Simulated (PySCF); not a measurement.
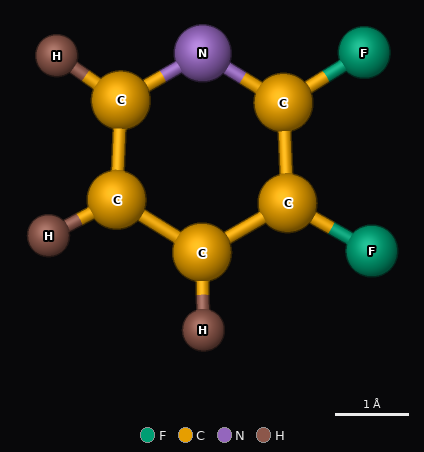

C₅H₃F₂N, before the relaxation. Style: ball-and-stick. Shown face on.

The start comes from GFN2-xTB.

Level of theory: PBE0-D3(BJ)/def2-SVP geometry optimisation, gas phase in PySCF.

```xyz
11

F     2.0294    1.5731    0.2567
C     1.0177    0.7046    0.1202
C    -0.2900    1.1529    0.0793
C    -1.3029    0.2151   -0.0636
C    -0.9589   -1.1228   -0.1583
N     0.2933   -1.5493   -0.1185
C     1.2516   -0.6680    0.0170
F     2.4980   -1.1403    0.0537
H    -0.4939    2.2094    0.1583
H    -2.3346    0.5243   -0.0994
H    -1.7041   -1.8964   -0.2713
```

### Where does the relaxation end?

After 8 geometry steps the energy has fallen by 3.34 kJ/mol. The largest force component goes from 0.66 to 0.0039 eV/Å. The largest move after the best rigid fit is that of F8, 0.037 Å. By element the largest moves are F 0.037 Å, H 0.025 Å, N 0.012 Å, C 0.008 Å. Some distances before and after: F1–C2 1.340 → 1.324 Å, C3–H9 1.079 → 1.092 Å, C7–F8 1.333 → 1.321 Å, C5–N6 1.323 → 1.334 Å.

The structure at the end:

```xyz
11

F     2.0362    1.5455    0.2571
C     1.0217    0.7055    0.1214
C    -0.2857    1.1541    0.0794
C    -1.3072    0.2121   -0.0647
C    -0.9601   -1.1306   -0.1583
N     0.3053   -1.5521   -0.1170
C     1.2562   -0.6725    0.0162
F     2.5041   -1.1041    0.0545
H    -0.4844    2.2249    0.1596
H    -2.3527    0.5224   -0.1025
H    -1.7279   -1.9024   -0.2717
```

Run time: the PBE0-D3(BJ)/def2-SVP geometry optimisation behind this (11 atoms in its input) took 49 s of wall time on one thread (processor not recorded).
